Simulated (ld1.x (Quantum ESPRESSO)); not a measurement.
Ra: pseudopotential generation

System: radium (Ra, Z = 88), core [Rn], reference valence 6d0 7s1 7p1, valence charge 2.
Method: PAW potential, revPBE, scalar-relativistic, made with ld1.x (Quantum ESPRESSO) 7.5.

Input:
```
 &input
   title='Ra', zed=88., rel=1, dft='REVPBE', iswitch=3,
   config='[Rn] 6d0 7s1 7p1',
   nld=3, rlderiv=4.75, eminld=-2.0, emaxld=5.0, deld=0.02
 /
 &inputp
   pseudotype=3, lpaw=.true., tm=.true., lloc=-1, rcloc=3.25,
   nlcc=.true., new_core_ps=.true., rcore=4.35,
   which_augfun='PSQ', rmatch_augfun=3.35,
   file_pseudopw='Ra.UPF', file_wfcaegen='ae.wfc', file_wfcncgen='nc.wfc', file_beta='beta', file_chi='chi', file_wfcusgen='us.wfc'
 /
6
7S  1  0   1.00   0.00  4.00  4.30  0.0
7S  1  0   0.00   0.30  4.00  4.30  0.0
7P  2  1   1.00   0.00  3.55  4.40  0.0
7P  2  1   0.00   0.90  3.55  4.40  0.0
6D  3  2   0.00   0.00  3.40  4.35  0.0
6D  3  2   0.00   1.00  3.40  4.35  0.0
 &test
   configts(1)='6d0 7s1 7p1'
 /
```

Command:
```bash
ld1.x < Ra.in > Ra.out
```

Log:
```
     Program LD1 v.7.5
     --------------------------- All-electron run ----------------------------

     Ra
     scalar relativistic calculation

     atomic number is 88.00
     dft =REVPBE   lsd =0 sic =0 latt =0  beta=0.20 tr2=1.0E-14
     Exchange-correlation= REVPBE
                           (   1   4   4   4   0   0   0)
     mesh =1287 r(mesh) =  99.25211 a.u. xmin = -7.00 dx = 0.01250
     1 Ry =  13.60569312 eV, c = 137.03599908

     n l     nl                  e(Ry)          e(Ha)          e(eV)
     1 0     1S 1( 2.00)     -7662.0708     -3831.0354   -104247.7840
     2 0     2S 1( 2.00)     -1408.1902      -704.0951    -19159.4042
     2 1     2P 1( 6.00)     -1185.8507      -592.9253    -16134.3206
     3 0     3S 1( 2.00)      -349.3879      -174.6939     -4753.6643
     3 1     3P 1( 6.00)      -286.9585      -143.4792     -3904.2690
     4 0     4S 1( 2.00)       -85.8037       -42.9019     -1167.4191
     4 1     4P 1( 6.00)       -65.3881       -32.6941      -889.6510
     3 2     3D 1(10.00)      -229.2491      -114.6245     -3119.0925
     5 0     5S 1( 2.00)       -17.9230        -8.9615      -243.8542
     5 1     5P 1( 6.00)       -11.8355        -5.9178      -161.0303
     4 2     4D 1(10.00)       -43.6382       -21.8191      -593.7280
     6 0     6S 1( 2.00)        -2.6717        -1.3358       -36.3497
     5 2     5D 1(10.00)        -5.1896        -2.5948       -70.6082
     4 3     4F 1(14.00)       -20.1311       -10.0656      -273.8977
     6 1     6P 1( 6.00)        -1.3173        -0.6586       -17.9226
     6 2     6D 1( 0.00)        -0.1576        -0.0788        -2.1437
     7 0     7S 1( 1.00)        -0.2902        -0.1451        -3.9486
     7 1     7P 1( 1.00)        -0.1178        -0.0589        -1.6022

     final scf error:  7.3E-15 reached in  35 iterations

     Etot =  -49949.411232 Ry,  -24974.705616 Ha, -679596.360894 eV

     Ekin =   57796.624587 Ry,   28898.312294 Ha,  786363.137682 eV
     Encl = -125667.731753 Ry,  -62833.865876 Ha,-1709796.593688 eV
     Eh   =   18795.105913 Ry,    9397.552956 Ha,  255720.443261 eV
     Exc  =    -873.409979 Ry,    -436.704990 Ha,  -11883.348150 eV

     normalization and overlap integrals

     s(1S/1S) =  1.000000  <r> =   0.0145  <r2> =    0.0003  r(max) =   0.0087
     s(2S/2S) =  1.000000  <r> =   0.0612  <r2> =    0.0044  r(max) =   0.0516
     s(2P/2P) =  1.000000  <r> =   0.0564  <r2> =    0.0039  r(max) =   0.0438
     s(3S/3S) =  1.000000  <r> =   0.1578  <r2> =    0.0285  r(max) =   0.1455
     s(3P/3P) =  1.000000  <r> =   0.1611  <r2> =    0.0301  r(max) =   0.1474
     s(4S/4S) =  1.000000  <r> =   0.3437  <r2> =    0.1333  r(max) =   0.3239
     s(4P/4P) =  1.000000  <r> =   0.3687  <r2> =    0.1543  r(max) =   0.3448
     s(3D/3D) =  1.000000  <r> =   0.1463  <r2> =    0.0250  r(max) =   0.1207
     s(5S/5S) =  1.000000  <r> =   0.7315  <r2> =    0.5981  r(max) =   0.6857
     s(5P/5P) =  1.000000  <r> =   0.8256  <r2> =    0.7652  r(max) =   0.7673
     s(4D/4D) =  1.000000  <r> =   0.3842  <r2> =    0.1700  r(max) =   0.3491
     s(6S/6S) =  1.000000  <r> =   1.6732  <r2> =    3.1299  r(max) =   1.5260
     s(5D/5D) =  1.000000  <r> =   0.9956  <r2> =    1.1293  r(max) =   0.8804
     s(4F/4F) =  1.000000  <r> =   0.3877  <r2> =    0.1772  r(max) =   0.3081
     s(6P/6P) =  1.000000  <r> =   2.0822  <r2> =    4.8866  r(max) =   1.8407
     s(6D/6D) =  1.000000  <r> =   4.0344  <r2> =   19.6267  r(max) =   2.8868
     s(7S/7S) =  1.000000  <r> =   4.6862  <r2> =   24.7778  r(max) =   4.0457
     s(7P/7P) =  1.000000  <r> =   6.6045  <r2> =   49.3245  r(max) =   5.6699

     ------------------------ End of All-electron run ------------------------

     --------------------- Generating PAW atomic setup --------------------

      Generating local potential from pseudized AE potential:
      Matching radius rcloc =   3.2500

      Local pseudo, rcloc= 3.231 Estimated cut-off energy=     2.39 Ry

      Computing core charge for nlcc:

       r > 4.36 : true rho core
      Core charge pseudized with two Bessel functions
      Integrated core pseudo-charge :   2.43
      Wfc-us  7S rcutus= 4.253  Estimated cut-off energy=     6.86 Ry
      Wfc-us  7S rcutus= 4.253  Estimated cut-off energy=     3.70 Ry
      Wfc-us  7P rcutus= 4.361  Estimated cut-off energy=     8.85 Ry
      Wfc-us  7P rcutus= 4.361  Estimated cut-off energy=     5.27 Ry
      Wfc-us  6D rcutus= 4.361  Estimated cut-off energy=     6.02 Ry
      Wfc-us  6D rcutus= 4.361  Estimated cut-off energy=     5.46 Ry

     Required augmentation: PSQ   radius:    3.350000
      Problem with multipole  3  1:  6  2 l3=  3     -0.0000695
      Problem with multipole  6  2:  6  2 l3=  4     -0.0000137

     Q pseudized with Bessel functions
     Expected ecutrho=      36.2221 due to l1=  2   l2=  2

 %%%%%%%%%%%%%%%%%%%%%%%%%%%%%%%%%%%%%%%%%%%%%%%%%%%%%%%%%%%%%%%%%%%%%%%%%%%%%%
     Error in routine new_paw_hamiltonian (1):
     negative rho
 %%%%%%%%%%%%%%%%%%%%%%%%%%%%%%%%%%%%%%%%%%%%%%%%%%%%%%%%%%%%%%%%%%%%%%%%%%%%%%

     stopping ...
```

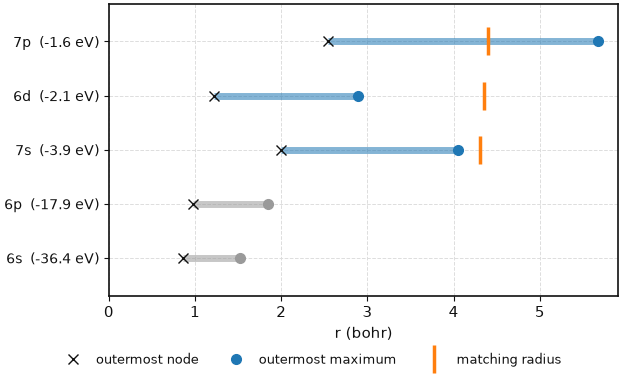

Fig. 1: Outer shells of the all-electron reference atom: each bar runs from the outermost node (or the nucleus) to the outermost maximum of u(r); the tick is the radius chosen for the pseudo-wave. Shells without a tick have no pseudo-wave of their own. Levels, nodes and maxima are from ld1.x, scalar-relativistic.

- Radii against the shells: 7s: 4.30 bohr, outside the maximum; 6d: 4.35 bohr, outside the maximum; 7p: 4.40 bohr, between node and maximum.

What the run reported:

| quantity | value |
| --- | --- |
| outcome | ended with an error |
| hardware | 1 CPU thread, shared host |

Diagnosis:

The generator stopped with the message “new_paw_hamiltonian: negative rho”. In words: the spherical valence density built from the smooth waves and the augmentation charge turned negative at some radius.

Timing: the calculation behind this lasted 0.2 s of wall time on one thread (processor not recorded).
